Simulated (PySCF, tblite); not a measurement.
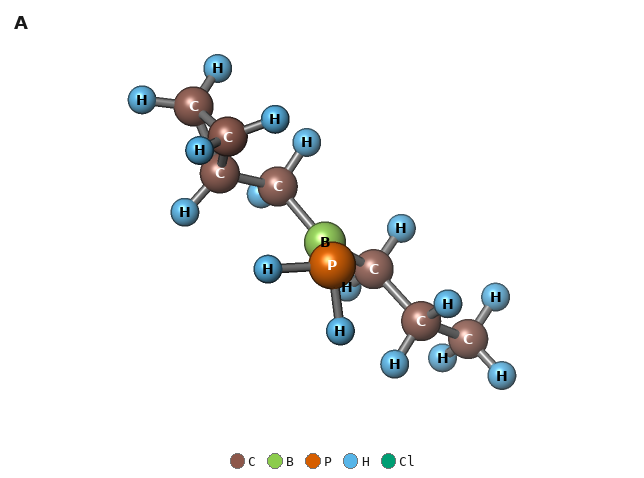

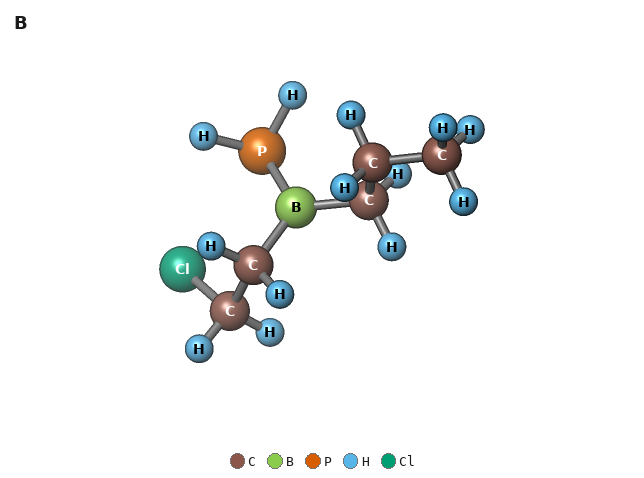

Two related species, optimised with GFN2-xTB; properties computed with PySCF 2.14.0. Both: charge 0, singlet.

**What are A and B?**

A is C7H16BP (CCCB(P)CC1CC1), B is C5H13BClP (CCCB(P)CCCl).

Compare them. With PBE0/pcSseg-1: dipole moment (D), HOMO–LUMO gap (eV), HOMO energy (Kohn–Sham orbital) (eV), shielding of P (ppm), Hirshfeld charge of P (e), IAO charge of P (e). With GFN2-xTB: mean P–B length (Å), mean P–H length (Å).

```csv
quantity,A,B
dipole moment (D),1.13,2.79
HOMO–LUMO gap (eV),6.27,5.84
HOMO energy (Kohn–Sham orbital) (eV),−7.18,−7.01
shielding of P (ppm),534.4,512.1
Hirshfeld charge of P (e),0.01,−0.01
IAO charge of P (e),0.09,0.11
mean P–B length (Å),1.884,1.877
mean P–H length (Å),1.379,1.383
```

Each is one conformer, and GFN2-xTB frequency runs at these geometries show minima.

The geometry is semi-empirical. Around B, P such bond lengths and angles can be off by a tenth of an ångström or more and by several degrees, and values that hang on the shape move with them.

Wall time of the runs with 21 to 25 atoms in the input: PBE0/pcSseg-1 NMR shielding in PySCF (2 runs), 63 to 82 s each. They ran on one thread of Arm Neoverse V1. The times give a sense of scale. The hosts were shared with other jobs.
